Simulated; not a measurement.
**CH$_{7}$MoN$_{3}$O (SMILES C[O][Mo](=[NH])(=[NH])[NH2]): density, localisation and related maps**

The calculation's input:

```
crystal:
  periodic: [false, false, false]
  atoms:
    - {symbol: C, position_ang: [-0.118321, -1.914449, 1.221685]}
    - {symbol: O, position_ang: [0.736393, -1.026764, 0.552024]}
    - {symbol: Mo, position_ang: [0.263974, 0.455105, -0.511558]}
    - {symbol: N, position_ang: [1.607187, 0.810599, -1.544375]}
    - {symbol: N, position_ang: [-1.198101, 0.087523, -1.364605]}
    - {symbol: N, position_ang: [-0.097642, 2.029520, 0.565073]}
    - {symbol: H, position_ang: [0.443221, -2.817953, 1.478390]}
    - {symbol: H, position_ang: [-0.973943, -2.195304, 0.596990]}
    - {symbol: H, position_ang: [-0.496611, -1.468900, 2.149256]}
    - {symbol: H, position_ang: [2.064378, 0.954194, -2.433287]}
    - {symbol: H, position_ang: [-1.764157, -0.054265, -2.189565]}
    - {symbol: H, position_ang: [-1.030565, 2.352030, 0.768299]}
    - {symbol: H, position_ang: [0.584590, 2.753864, 0.726474]}
basis:
  gaussian: {orbitals: def2-TZVPP}
hamiltonian: {xc: pbe0, dispersion: d4}
output: {orbitals: {seedname: orbitals}}
```

Launched as:

```sh
dft run in.yaml --threads 4 --pin off --events-out ev --progress --plain --max-ram 11315MiB
```

Geometry: PBE0-D4/def2-TZVP; core potentials replace the inner electrons of Mo.

The calculation used an electronic-structure code, RKS PBE0-D4/def2-TZVPP.

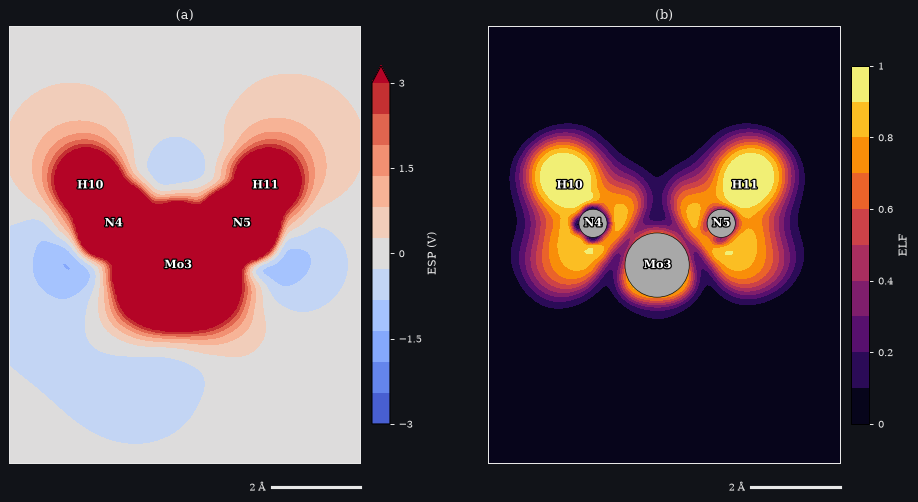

Figure 1. (a) electrostatic potential; (b) electron localisation function on the plane of atoms Mo3, N4 and H10. Grey discs cover the atomic cores in the ELF map.

Question: Interpret the plot.

Answer: Atoms in the plane: Mo, N and H. Mo–N (1.73 Å): the ELF peaks at about 0.75 in the valence shell of N, 0.5 Å from its nucleus, and drops to about 0.35 between the two atoms. N–H (1.01 Å): the ELF climbs to about 1 towards the hydrogen, as it does in any bond to H; a covalent bond by its length. In this plane, outside the dense part of the molecule, the potential is most negative (−1.4 V) near N4.

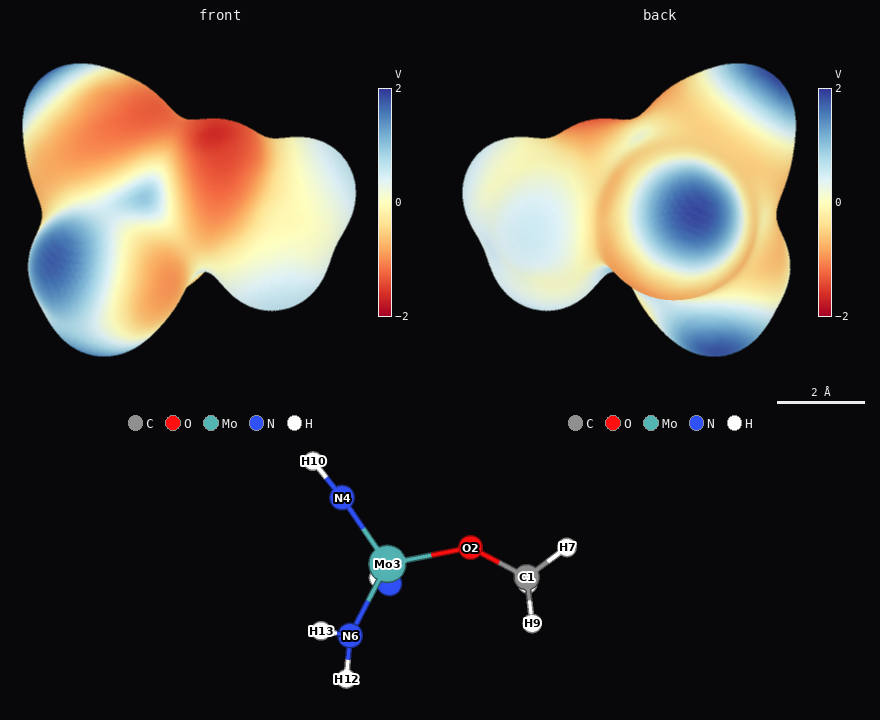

Figure 2. The molecular electrostatic potential painted on the density surface at 0.002 e/bohr³, seen from the front and from behind; the colour scale runs from red (negative) to blue (positive). The bare structure is drawn below in the same view.

Question: Which sites attract a positive test charge, and which a negative one?

Answer: A positive charge is drawn to the negative regions and a negative charge to the positive ones. The most negative region (about −1.6 V) lies over O2, the most positive (about +1.8 V) over H10, H11 and H12. O2 is a likely acceptor of a hydrogen bond.

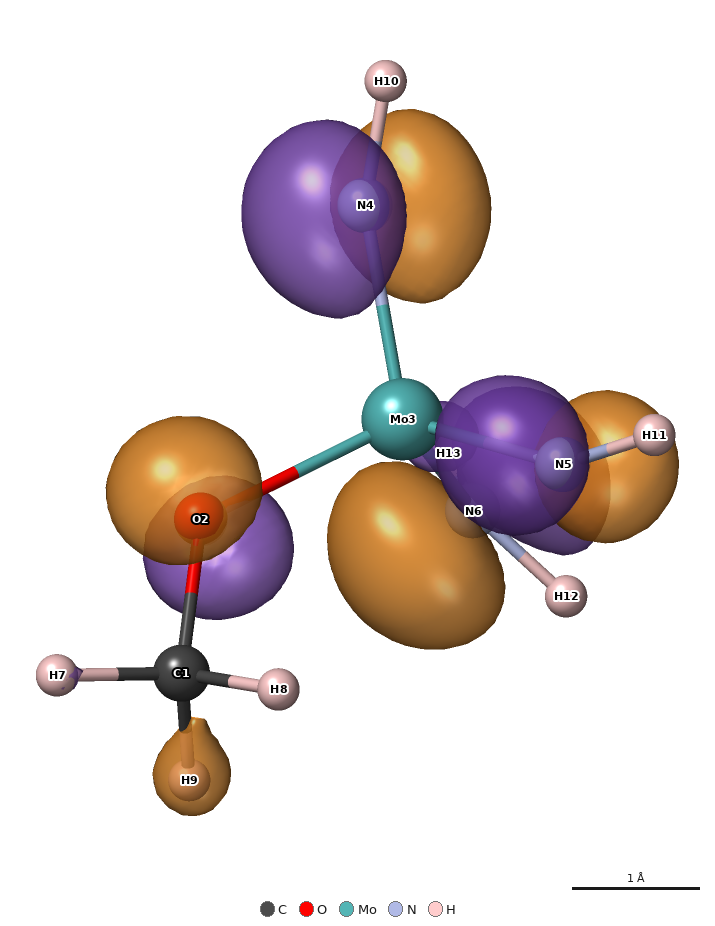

Figure 3. The HOMO at ±0.15 Å⁻³ᐟ² (orange and purple are the two phases), seen at an oblique angle.

Question: Where does this orbital lie, and at what energy?

Answer: It lies mainly on N6 (about 25 %), N4 (about 20 %), O2 (about 15 %), N5 (about 15 %) and Mo3 (about 10 %); largely a combination of lone pairs on N6, N4, O2 and N5. Its energy is −7.15 eV.

Timing: the PBE0-D4/def2-TZVPP single point behind this (13 atoms in its input) needed 6 s on 4 threads of Arm Neoverse V2. The host was shared with other jobs. The program was a development build.
